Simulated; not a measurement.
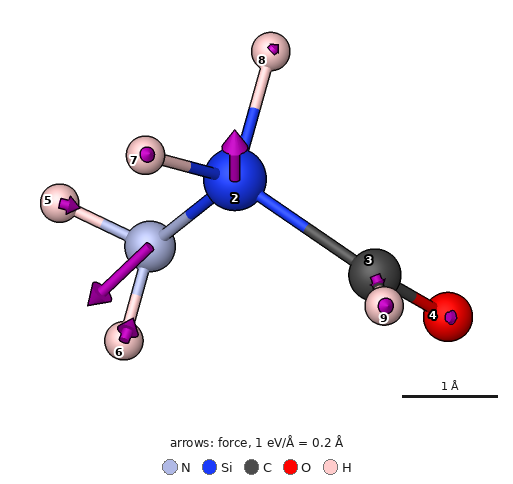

Starting geometry of CH5NOSi with the computed forces as purple arrows. Style: ball-and-stick. Shown at a tilt.

The run was meant to prepare an end point of a later path (torsion) calculation, from a guessed geometry; whether the relaxed structure still is that end point isn't judged here.

Method: RKS PBE-D4/def2-SVP. Set-up: no spin polarisation; force threshold 0.015 eV/Å; at most 40 steps.

Is this structure relaxed? If not, where do the atoms go?

It isn't relaxed: the largest force vector, on the N atom, is 5.04 eV/Å. The final displacements have little in common with the starting forces (cosine between the two patterns 0.08). The largest move after the best rigid fit is that of the O atom, 1.14 Å. Largest moves by element: O 1.14 Å, H 0.88 Å, Si 0.24 Å, C 0.15 Å, N 0.04 Å. Near-neighbour distances that change, for instance: C–Si 1.857 → 1.946 Å, N–Si 1.647 → 1.729 Å, H–N 1.074 → 1.027 Å, H–N 1.058 → 1.020 Å. Bond angles that change, for instance: Si–N–H 111.1° → 124.3°, N–Si–C 113.3° → 100.8°, H–N–H 100.9° → 112.5°. Among other motions, groups turn about C–Si by about 60°. Over 15 accepted moves (16 points after the start) the energy falls by 66.0 kJ/mol. Largest force component: 4.2 eV/Å at the start, 0.0042 eV/Å at the end. The line search rejected the trial step at point 8 of the run, counted from 0. The run took 46 s on 1 thread of Intel(R) Xeon(R) Platinum 8259CL CPU @ 2.50GHz (Skylake/Cascade Lake), with other jobs on the host, peak memory 0.16 GiB.
